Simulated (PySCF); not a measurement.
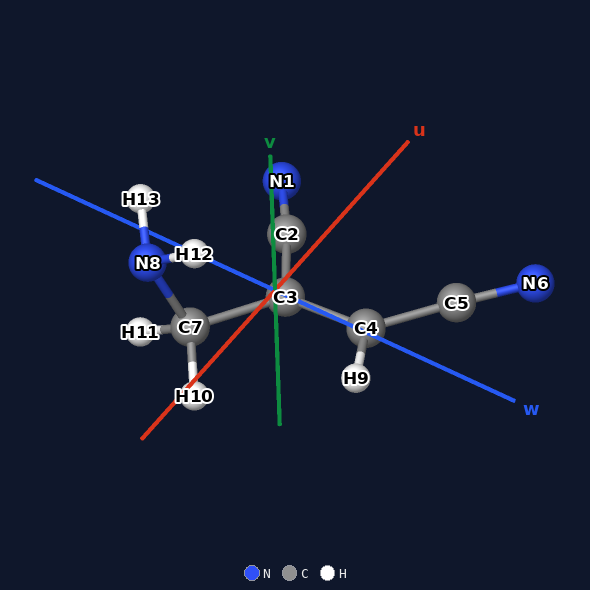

The lines u, v and w are the principal axes of the g tensor. State: charge −1, doublet. The geometry was computed by an optimisation with GFN2-xTB. No frequency run is at hand to confirm it as a minimum. Level of theory: UKS B3LYP, pcH-1 on C H N, non-relativistic, mean-field spin-orbit, GIAO (PySCF 2.14.0).

Along which axis does g lie farthest from the free-electron value?

Answer. Along u: the shift is 657 ppm.

Give the principal values and shifts.

```
axis        g  shift (ppm)
   u  2.00298          657
   v  2.00220         −119
   w  2.00267          354
```

Run time: the PySCF run behind this (13 atoms in its input) took 52 s of wall time on one thread of Arm Neoverse V1, with a peak memory of 0.92 GiB. The host was shared, so the time is rough.
